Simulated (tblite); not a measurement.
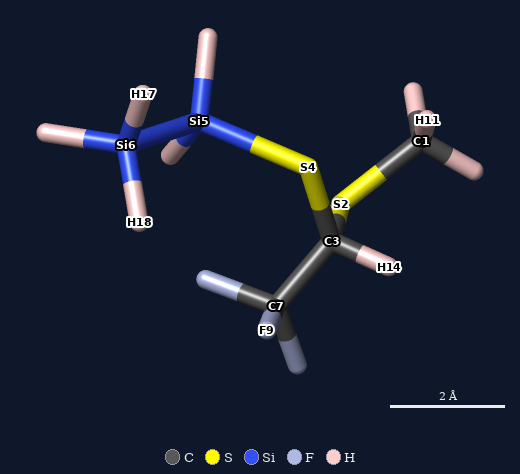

**Figure 1.** The starting structure (stick view, seen at a tilt; atoms are numbered from 1 in the order of the input). Bond lengths as drawn: C–C 1.51 Å, C–F 1.37 to 1.39 Å, C–H 1.11 to 1.13 Å, C–S 1.77 to 1.82 Å, H–Si 1.46 to 1.49 Å, Si–Si 2.23 Å and S–Si 2.13 Å.

# Run report: C₃H₉F₃S₂Si₂, geometry relaxation (part 1 of 2)

System: C₃H₉F₃S₂Si₂.
Method: GFN2-xTB geometry optimisation, gas phase (tblite 0.8.0).

It belongs to a series of runs on one base structure; here: H on C replaced by SCH3.

**The input**
```
{"job": {"kind": "relax", "xc": "GFN2-xTB", "basis": "xTB"}, "charge": 0, "multiplicity": 1}
C     -3.035300    -1.500200    -0.519300
S     -1.911400    -0.442700    -1.473900
C     -1.198200     0.757700    -0.303600
S     -0.183100    -0.073700     0.891100
Si     1.545800    -0.957000     0.025100
Si     3.351800     0.058200     0.841300
C     -0.459000     1.861600    -1.027900
F      0.583100     1.291600    -1.747900
F      0.136000     2.709100    -0.125600
F     -1.281700     2.551400    -1.900200
H     -2.657700    -1.491100     0.527100
H     -4.074900    -1.106500    -0.543200
H     -3.043800    -2.547200    -0.895800
H     -2.085500     1.261400     0.183900
H      1.430700    -0.810400    -1.438900
H      1.578800    -2.387200     0.436300
H      3.664600    -0.390200     2.224000
H      3.114600     1.497900     0.903800
H      4.515400    -0.273400    -0.018300
```

The first line tells a small driver script what to run in tblite; the rest is the geometry in Å.

Machine: 1 CPU thread, shared host.

Launched with:
```bash
OMP_NUM_THREADS=1 python <driver script> task.json out
```

**The program's output**
```
step      E/eV     max force
  0    -956.56683    2.044
  1    -956.87830    1.135
  2    -957.01468    0.710
  3    -957.05480    0.565
  4    -957.09567    0.345
  5    -957.11199    0.317
  6    -957.13988    0.418
  7    -957.16682    0.518
  8    -957.19170    0.355
  9    -957.20500    0.226
 10    -957.21107    0.152
 11    -957.21573    0.202
 12    -957.22114    0.176
 13    -957.22497    0.142
 14    -957.22783    0.158
 15    -957.23056    0.170
 16    -957.23312    0.124
 17    -957.23522    0.110
 18    -957.23692    0.076
 19    -957.23852    0.118
 20    -957.24047    0.147
 21    -957.24311    0.151
 22    -957.24629    0.163
 23    -957.24941    0.134
 24    -957.25193    0.120
 25    -957.25381    0.088
 26    -957.25532    0.100
 27    -957.25678    0.089
 28    -957.25812    0.081
 29    -957.25927    0.072
 30    -957.26028    0.102
 31    -957.26125    0.101
 32    -957.26215    0.090
 33    -957.26298    0.073
 34    -957.26383    0.080
 35    -957.26481    0.111
 36    -957.26597    0.125
 37    -957.26719    0.095
 38    -957.26835    0.091
 39    -957.26949    0.109
 40    -957.27076    0.094
 41    -957.27210    0.096
 42    -957.27333    0.075
 43    -957.27452    0.112
 44    -957.27589    0.131
 45    -957.27767    0.161
 46    -957.27974    0.161
 47    -957.28160    0.091
 48    -957.28298    0.076
 49    -957.28410    0.085
 50    -957.28524    0.130
 51    -957.28592    0.142
 52    -957.28782    0.103
 53    -957.28964    0.082
 54    -957.29174    0.101
 55    -957.29268    0.088
 56    -957.29340    0.062
 57    -957.29406    0.061
 58    -957.29483    0.093
 59    -957.29582    0.109
 60    -957.29690    0.078
 61    -957.29796    0.082
 62    -957.29920    0.083
 63    -957.30068    0.110
 64    -957.30200    0.093
 65    -957.30280    0.065
 66    -957.30344    0.051
 67    -957.30399    0.067
 68    -957.30480    0.075
 69    -957.30558    0.059
 70    -957.30634    0.063
 71    -957.30698    0.049
 72    -957.30747    0.046
 73    -957.30778    0.037
 74    -957.30798    0.032
 75    -957.30815    0.037
 76    -957.30836    0.037
 77    -957.30868    0.050
 78    -957.30905    0.047
 79    -957.30934    0.037
 80    -957.30953    0.030
 81    -957.30968    0.030
 82    -957.30986    0.035
 83    -957.31015    0.047
 84    -957.31053    0.050
 85    -957.31092    0.045
 86    -957.31123    0.036
 87    -957.31148    0.039
 88    -957.31177    0.044
 89    -957.31215    0.050
 90    -957.31258    0.055
 91    -957.31300    0.048
 92    -957.31344    0.049
 93    -957.31397    0.057
 94    -957.31464    0.072
 95    -957.31538    0.078
 96    -957.31602    0.067
 97    -957.31654    0.056
 98    -957.31695    0.055
 99    -957.31734    0.063
100    -957.31760    0.035
101    -957.31774    0.019
102    -957.31781    0.020
103    -957.31794    0.026
104    -957.31806    0.024
105    -957.31817    0.019
106    -957.31826    0.019
107    -957.31834    0.020
108    -957.31844    0.021
109    -957.31856    0.030
110    -957.31869    0.030
111    -957.31879    0.024
112    -957.31889    0.025
113    -957.31903    0.034
114    -957.31926    0.052
115    -957.31955    0.059
116    -957.31978    0.045
117    -957.31991    0.023
118    -957.32000    0.021
119    -957.32010    0.027
120    -957.32025    0.030
121    -957.32040    0.027
122    -957.32051    0.021
123    -957.32059    0.020
124    -957.32067    0.019
125    -957.32074    0.021
126    -957.32081    0.017
127    -957.32086    0.016
128    -957.32089    0.016
129    -957.32092    0.019
130    -957.32095    0.017
131    -957.32098    0.013
132    -957.32100    0.012
133    -957.32102    0.012
134    -957.32104    0.011
135    -957.32105    0.007
```

**Trajectory as extended XYZ (Å, eV, eV/Å), 25 of the 136 frames kept, from step=0 to step=135**
```
19
Properties=species:S:1:pos:R:3:forces:R:3 step=0 energy=-956.56683
C    -3.0353   -1.5002   -0.5193   -0.4180  -0.1270   1.0880
S    -1.9114   -0.4427   -1.4739   -0.1190  -0.3870  -1.3750
C    -1.1982    0.7577   -0.3036   -1.5550   0.5920   0.1580
S    -0.1831   -0.0737    0.8911   -0.5290   0.1480   1.5340
Si    1.5458   -0.9570    0.0251    0.1310  -1.2080  -1.3360
Si    3.3518    0.0582    0.8413    1.2690   0.4700   0.6750
C    -0.4590    1.8616   -1.0279    0.6880  -0.3490  -0.5670
F     0.5831    1.2916   -1.7479   -1.1400   1.4090   0.3460
F     0.1360    2.7091   -0.1256   -0.8230  -0.5190  -1.3520
F    -1.2817    2.5514   -1.9002    1.4820  -0.6240   1.2620
H    -2.6577   -1.4911    0.5271   -0.2880  -0.1120  -0.6210
H    -4.0749   -1.1065   -0.5432    0.7560  -0.1390  -0.0460
H    -3.0438   -2.5472   -0.8958    0.2920   0.9620   0.0600
H    -2.0855    1.2614    0.1839    0.9130  -0.4960   0.0230
H     1.4307   -0.8104   -1.4389   -0.1480  -0.4180   0.4270
H     1.5788   -2.3872    0.4363   -0.4320   0.3800  -0.2060
H     3.6646   -0.3902    2.2240   -0.0140   0.1280  -0.3300
H     3.1146    1.4979    0.9038    0.2020   0.1250   0.0110
H     4.5154   -0.2734   -0.0183   -0.2680   0.1640   0.2500
19
Properties=species:S:1:pos:R:3:forces:R:3 step=6 energy=-957.13988
C    -3.0216   -1.4690   -0.4978   -0.1080  -0.1060   0.1100
S    -1.9341   -0.4659   -1.5505    0.1500   0.1420   0.0650
C    -1.2411    0.7026   -0.3114    0.1770   0.3690  -0.0840
S    -0.2221   -0.0785    0.9809    0.0730  -0.1610  -0.1600
Si    1.5649   -0.9800   -0.0023   -0.1910  -0.1210  -0.1000
Si    3.3950    0.0951    0.8697    0.0860   0.0350   0.0530
C    -0.4564    1.8016   -1.0305    0.0310   0.1340  -0.1250
F     0.5643    1.3654   -1.7878   -0.1470  -0.0140   0.1490
F     0.0785    2.6941   -0.1780   -0.0270  -0.2610   0.1070
F    -1.2215    2.5398   -1.8502   -0.1770  -0.2080   0.0300
H    -2.6537   -1.4904    0.5278    0.0700   0.1110  -0.1610
H    -4.0398   -1.0855   -0.5398    0.1110   0.0730   0.0430
H    -3.0024   -2.4763   -0.9061    0.0260   0.0450  -0.0120
H    -2.0558    1.2224    0.2178    0.1270  -0.2700  -0.1200
H     1.3759   -0.8795   -1.4517   -0.1680  -0.1700   0.2500
H     1.4892   -2.3919    0.4091   -0.2240   0.1600  -0.1040
H     3.6842   -0.3830    2.2277    0.0350   0.0690  -0.0590
H     3.1597    1.5357    0.9092    0.1450   0.0730   0.0300
H     4.5271   -0.2473    0.0018    0.0120   0.1000   0.0880
19
Properties=species:S:1:pos:R:3:forces:R:3 step=11 energy=-957.21573
C    -3.0069   -1.4489   -0.4987    0.0740   0.0440  -0.0720
S    -1.9165   -0.4516   -1.5636    0.0360  -0.0870  -0.0880
C    -1.2118    0.6906   -0.3264   -0.0820  -0.1660   0.0820
S    -0.2245   -0.1157    0.9708    0.0320   0.0110  -0.0210
Si    1.5534   -0.9838    0.0001    0.0980   0.0590   0.0630
Si    3.4006    0.1177    0.8763   -0.0750  -0.0210  -0.0640
C    -0.4627    1.7940   -1.0373    0.0310   0.0140   0.0330
F     0.5560    1.3790   -1.8002    0.0320  -0.0190   0.0120
F     0.0602    2.6575   -0.1560    0.0670   0.1200   0.0080
F    -1.2594    2.5088   -1.8420   -0.0610   0.0130   0.0450
H    -2.6207   -1.4614    0.5157    0.0950   0.0420  -0.0330
H    -4.0155   -1.0477   -0.5265    0.0240   0.0220   0.0020
H    -2.9795   -2.4484   -0.9186   -0.0870  -0.0360   0.0330
H    -2.0344    1.1572    0.2173   -0.0790   0.0670  -0.0140
H     1.2945   -0.9549   -1.4281   -0.0980   0.0220  -0.0630
H     1.3817   -2.3821    0.3781   -0.0330  -0.1110   0.0870
H     3.7058   -0.3638    2.2276   -0.0290   0.0360  -0.0070
H     3.2226    1.5711    0.9207    0.0250  -0.0310   0.0140
H     4.5475   -0.2084    0.0287    0.0280   0.0230  -0.0180
19
Properties=species:S:1:pos:R:3:forces:R:3 step=17 energy=-957.23522
C    -2.9872   -1.4410   -0.5157    0.0190   0.0070   0.0020
S    -1.8870   -0.4709   -1.5888    0.0660   0.0320   0.0610
C    -1.2131    0.6757   -0.3211    0.0350   0.0030  -0.0430
S    -0.2187   -0.1223    0.9731   -0.0880   0.0560   0.0350
Si    1.5518   -1.0002   -0.0013   -0.0030  -0.0480   0.0080
Si    3.3982    0.1188    0.8614    0.0120  -0.0080  -0.0110
C    -0.4627    1.7919   -1.0229   -0.0620  -0.0140   0.0450
F     0.5545    1.3789   -1.7912   -0.0570   0.0500   0.0030
F     0.0653    2.6700   -0.1557   -0.0100  -0.0490   0.0130
F    -1.2835    2.4991   -1.8121    0.0490   0.0080  -0.0350
H    -2.5705   -1.4372    0.4869    0.0270  -0.0310   0.0100
H    -3.9885   -1.0207   -0.5240    0.0310   0.0660  -0.0020
H    -3.0061   -2.4520   -0.9079    0.0090   0.0020  -0.0170
H    -2.0523    1.1446    0.2032    0.0350  -0.0700  -0.0340
H     1.2380   -0.9677   -1.4238   -0.0110  -0.0130   0.0280
H     1.3489   -2.3980    0.4017    0.0500   0.0540   0.0170
H     3.6960   -0.3452    2.2230   -0.0340  -0.0010  -0.0420
H     3.2444    1.5750    0.9267   -0.0350  -0.0380  -0.0320
H     4.5627   -0.1896    0.0265   -0.0310  -0.0040  -0.0050
19
Properties=species:S:1:pos:R:3:forces:R:3 step=22 energy=-957.24629
C    -2.9626   -1.4324   -0.5234    0.0280   0.0090   0.0160
S    -1.8382   -0.4871   -1.5924    0.0070  -0.1190  -0.0950
C    -1.2061    0.6648   -0.3239   -0.0420   0.0500   0.0030
S    -0.2347   -0.1087    0.9976    0.1460  -0.0600  -0.0410
Si    1.5341   -1.0092    0.0082   -0.0500   0.0740   0.0270
Si    3.3932    0.1127    0.8410   -0.0460  -0.0020  -0.0080
C    -0.4727    1.7948   -1.0125    0.0690   0.0160  -0.0490
F     0.5402    1.3925   -1.7907    0.0860  -0.0140  -0.0140
F     0.0576    2.6616   -0.1380   -0.0230   0.0120   0.0210
F    -1.2861    2.5073   -1.8047   -0.0440   0.0090   0.0640
H    -2.5253   -1.4414    0.4714   -0.0510  -0.0450   0.0250
H    -3.9465   -0.9690   -0.5239    0.0650  -0.0090   0.0290
H    -3.0203   -2.4456   -0.9099    0.0070   0.0790  -0.0420
H    -2.0640    1.1086    0.1824   -0.0830   0.0430   0.0360
H     1.1956   -0.9804   -1.4111   -0.0050  -0.0280   0.0750
H     1.3572   -2.3999    0.4365   -0.0030   0.0170   0.0120
H     3.6716   -0.3395    2.2080    0.0120  -0.0330  -0.0040
H     3.2333    1.5649    0.9106   -0.0370   0.0280  -0.0470
H     4.5641   -0.1846    0.0127   -0.0360  -0.0260  -0.0070
19
Properties=species:S:1:pos:R:3:forces:R:3 step=28 energy=-957.25812
C    -2.9284   -1.4236   -0.5274   -0.0180  -0.0200  -0.0030
S    -1.7777   -0.5243   -1.6016   -0.0090   0.0050   0.0130
C    -1.2057    0.6588   -0.3335    0.0310  -0.0450   0.0390
S    -0.2321   -0.0960    1.0047   -0.0330   0.0190   0.0410
Si    1.5141   -1.0085    0.0258    0.0700   0.0400   0.0040
Si    3.3784    0.1129    0.8233   -0.0180   0.0280   0.0090
C    -0.4722    1.7974   -1.0061    0.0010   0.0450   0.0120
F     0.5467    1.4107   -1.7870   -0.0230   0.0200   0.0230
F     0.0464    2.6561   -0.1182    0.0440   0.0290   0.0430
F    -1.2958    2.5187   -1.7790   -0.0050   0.0000  -0.0530
H    -2.4952   -1.4667    0.4683    0.0100  -0.0510  -0.0070
H    -3.8873   -0.9143   -0.5129   -0.0100   0.0050   0.0050
H    -3.0349   -2.4225   -0.9332   -0.0240  -0.0170  -0.0250
H    -2.0861    1.0805    0.1610    0.0420   0.0180  -0.0530
H     1.1506   -1.0045   -1.3808   -0.0090  -0.0230  -0.0570
H     1.3652   -2.3907    0.4770   -0.0430  -0.0570   0.0360
H     3.6524   -0.3468    2.1888    0.0300   0.0080   0.0020
H     3.2054    1.5648    0.8735   -0.0050   0.0140  -0.0190
H     4.5463   -0.1928   -0.0047   -0.0290  -0.0190  -0.0110
19
Properties=species:S:1:pos:R:3:forces:R:3 step=34 energy=-957.26383
C    -2.9192   -1.4294   -0.5309    0.0010  -0.0030  -0.0200
S    -1.7525   -0.5412   -1.5981    0.0280   0.0570   0.0490
C    -1.1927    0.6566   -0.3314   -0.0200  -0.0080  -0.0080
S    -0.2305   -0.0875    1.0197   -0.0410   0.0340  -0.0380
Si    1.5109   -1.0113    0.0316   -0.0210  -0.0200   0.0260
Si    3.3695    0.1256    0.8214   -0.0220  -0.0270  -0.0280
C    -0.4672    1.8075   -0.9967    0.0080  -0.0440  -0.0010
F     0.5536    1.4297   -1.7777    0.0400   0.0090  -0.0030
F     0.0484    2.6643   -0.1024   -0.0320  -0.0060  -0.0320
F    -1.2961    2.5222   -1.7720    0.0370   0.0040   0.0270
H    -2.4827   -1.5083    0.4615    0.0120  -0.0290  -0.0190
H    -3.8626   -0.8919   -0.5015   -0.0100  -0.0090   0.0150
H    -3.0553   -2.4153   -0.9597   -0.0280  -0.0090  -0.0200
H    -2.0858    1.0790    0.1357    0.0110  -0.0080   0.0470
H     1.1323   -1.0288   -1.3753    0.0180  -0.0050   0.0210
H     1.3487   -2.3897    0.5053   -0.0120   0.0190  -0.0010
H     3.6613   -0.3439    2.1812    0.0090   0.0600  -0.0100
H     3.1891    1.5786    0.8459    0.0170  -0.0270   0.0110
H     4.5209   -0.2068   -0.0189    0.0020   0.0130  -0.0160
19
Properties=species:S:1:pos:R:3:forces:R:3 step=39 energy=-957.26949
C    -2.9117   -1.4393   -0.5429    0.0050  -0.0050   0.0090
S    -1.7260   -0.5453   -1.5870   -0.0640  -0.0470  -0.0750
C    -1.1845    0.6586   -0.3266   -0.0100   0.0340  -0.0210
S    -0.2357   -0.0711    1.0340    0.0130  -0.0180   0.0320
Si    1.4922   -1.0180    0.0493   -0.0230  -0.0210   0.0130
Si    3.3525    0.1268    0.8053    0.0600   0.0110   0.0060
C    -0.4548    1.8105   -0.9895   -0.0200   0.0350   0.0020
F     0.5767    1.4507   -1.7662   -0.0140  -0.0610   0.0650
F     0.0416    2.6716   -0.0896    0.0290  -0.0130   0.0240
F    -1.2813    2.5260   -1.7651   -0.0240  -0.0090  -0.0450
H    -2.4643   -1.5728    0.4387   -0.0080   0.0050   0.0030
H    -3.8393   -0.8763   -0.4816    0.0270   0.0020   0.0230
H    -3.0908   -2.4068   -0.9997    0.0290   0.0420  -0.0600
H    -2.0819    1.0802    0.1332    0.0030   0.0190   0.0250
H     1.1246   -1.0580   -1.3602    0.0000   0.0200   0.0200
H     1.3203   -2.3869    0.5390   -0.0080  -0.0230   0.0180
H     3.6775   -0.3055    2.1684   -0.0080   0.0170   0.0110
H     3.1816    1.5795    0.8223   -0.0060   0.0090  -0.0140
H     4.4933   -0.2148   -0.0436    0.0180   0.0050  -0.0360
19
Properties=species:S:1:pos:R:3:forces:R:3 step=45 energy=-957.27767
C    -2.9001   -1.4527   -0.5598   -0.0010   0.0320  -0.0190
S    -1.7172   -0.5442   -1.5921    0.0110   0.0980   0.0580
C    -1.1866    0.6649   -0.3239   -0.0120  -0.0290   0.0770
S    -0.2441   -0.0572    1.0531   -0.0730   0.0010  -0.0330
Si    1.4696   -1.0376    0.0877    0.1300   0.0910   0.0260
Si    3.3516    0.1309    0.7820   -0.0300   0.0160   0.0010
C    -0.4479    1.8161   -0.9737    0.0300  -0.0260  -0.0250
F     0.6009    1.4445   -1.7200    0.0230  -0.0430  -0.0180
F     0.0364    2.6786   -0.0685   -0.0460   0.0090   0.0020
F    -1.2560    2.5251   -1.7755    0.0240  -0.0040   0.0070
H    -2.4414   -1.6626    0.4038    0.0210  -0.0110  -0.0560
H    -3.8001   -0.8563   -0.4381   -0.0110  -0.0170   0.0080
H    -3.1244   -2.3744   -1.0863    0.0010   0.0190   0.0270
H    -2.0796    1.0916    0.1397   -0.0440  -0.0260  -0.0260
H     1.1149   -1.0843   -1.3231   -0.0250   0.0030  -0.0120
H     1.2755   -2.3943    0.5940    0.0050  -0.0670   0.0370
H     3.6998   -0.2425    2.1582    0.0130  -0.0230  -0.0360
H     3.1703    1.5853    0.7788   -0.0030  -0.0330  -0.0470
H     4.4685   -0.2216   -0.0984   -0.0140   0.0100   0.0280
19
Properties=species:S:1:pos:R:3:forces:R:3 step=51 energy=-957.28592
C    -2.8786   -1.4564   -0.5927   -0.0540  -0.0850   0.0170
S    -1.6966   -0.5167   -1.5921   -0.0090   0.0330  -0.0090
C    -1.1931    0.6772   -0.3013   -0.0210  -0.0740  -0.0440
S    -0.2738   -0.0498    1.0859    0.0090  -0.0320  -0.0280
Si    1.4581   -1.0536    0.1498   -0.1370  -0.0360   0.0060
Si    3.3447    0.1452    0.7502   -0.0550  -0.0210  -0.0120
C    -0.4319    1.8161   -0.9498   -0.0400  -0.0360   0.0780
F     0.6407    1.4208   -1.6532   -0.0570   0.0560   0.0520
F     0.0164    2.6909   -0.0380    0.0420   0.0220  -0.0480
F    -1.2105    2.5162   -1.7876    0.0640  -0.0350  -0.0070
H    -2.3891   -1.7909    0.3226   -0.0440   0.0740  -0.1030
H    -3.7423   -0.8303   -0.3730    0.0680  -0.0770   0.0050
H    -3.1749   -2.3134   -1.1941    0.0190   0.0950   0.0650
H    -2.1051    1.0952    0.1351    0.0630   0.0180   0.0010
H     1.0863   -1.1232   -1.2595    0.0050  -0.0270   0.0410
H     1.2341   -2.4036    0.6885    0.0660   0.0950  -0.0190
H     3.7365   -0.1753    2.1237    0.0410  -0.0270   0.0280
H     3.1435    1.5897    0.6828   -0.0100   0.0740  -0.0230
H     4.4259   -0.2289   -0.1594    0.0520  -0.0170   0.0010
19
Properties=species:S:1:pos:R:3:forces:R:3 step=56 energy=-957.29340
C    -2.8723   -1.4588   -0.6175   -0.0090  -0.0130  -0.0150
S    -1.7032   -0.4879   -1.6027   -0.0400   0.0060  -0.0190
C    -1.2031    0.6790   -0.2894    0.0180   0.0210   0.0090
S    -0.3057   -0.0598    1.1054   -0.0180  -0.0280  -0.0050
Si    1.4322   -1.0548    0.1884    0.0300   0.0220  -0.0180
Si    3.3316    0.1557    0.7317    0.0180   0.0150  -0.0130
C    -0.4237    1.8112   -0.9265    0.0280   0.0040  -0.0070
F     0.6650    1.4038   -1.5952    0.0220  -0.0240  -0.0150
F     0.0148    2.7040   -0.0287   -0.0460  -0.0020   0.0410
F    -1.1741    2.4960   -1.8008    0.0030   0.0070   0.0090
H    -2.3540   -1.8487    0.2540   -0.0180   0.0150   0.0200
H    -3.7156   -0.8369   -0.3295    0.0250   0.0030   0.0080
H    -3.2081   -2.2710   -1.2519    0.0060  -0.0220  -0.0130
H    -2.1119    1.1040    0.1445    0.0230   0.0260  -0.0070
H     1.0708   -1.1533   -1.2188   -0.0340  -0.0300  -0.0150
H     1.2350   -2.3955    0.7441    0.0310   0.0090   0.0320
H     3.7748   -0.1458    2.0982   -0.0280   0.0270  -0.0290
H     3.1279    1.6014    0.6129    0.0030  -0.0180   0.0310
H     4.4099   -0.2334   -0.1802   -0.0160  -0.0180   0.0050
19
Properties=species:S:1:pos:R:3:forces:R:3 step=62 energy=-957.29920
C    -2.8703   -1.4653   -0.6384    0.0130   0.0470   0.0210
S    -1.7258   -0.4600   -1.6195    0.0080   0.0020   0.0430
C    -1.2054    0.6818   -0.2851   -0.0300  -0.0310   0.0200
S    -0.3365   -0.0901    1.1115   -0.0120   0.0150  -0.0710
Si    1.4225   -1.0512    0.1990    0.0290   0.0540  -0.0030
Si    3.3247    0.1685    0.7075   -0.0310   0.0110  -0.0100
C    -0.4085    1.8061   -0.9098   -0.0170   0.0000  -0.0170
F     0.6939    1.3919   -1.5529    0.0190   0.0460   0.0480
F    -0.0038    2.7073   -0.0041    0.0490  -0.0380   0.0050
F    -1.1406    2.4847   -1.8040    0.0160   0.0170  -0.0280
H    -2.3351   -1.8773    0.2126    0.0210  -0.0370  -0.0180
H    -3.6916   -0.8408   -0.2998   -0.0580  -0.0180  -0.0360
H    -3.2286   -2.2551   -1.2906    0.0160   0.0330   0.0390
H    -2.1041    1.1303    0.1466   -0.0120  -0.0240   0.0010
H     1.0337   -1.1972   -1.1959   -0.0270  -0.0320  -0.0330
H     1.2684   -2.3719    0.8034    0.0130  -0.0680   0.0450
H     3.7837   -0.1125    2.0698   -0.0250   0.0080   0.0390
H     3.1179    1.6111    0.5830    0.0160   0.0150   0.0010
H     4.3957   -0.2512   -0.1952    0.0100   0.0010  -0.0460
```

Timing: the GFN2-xTB geometry optimisation behind this (19 atoms in its input) needed 3.6 s on one thread of Intel Xeon at 2.5 GHz, with a peak memory of 0.18 GiB. The machine was shared, so the time is rough.
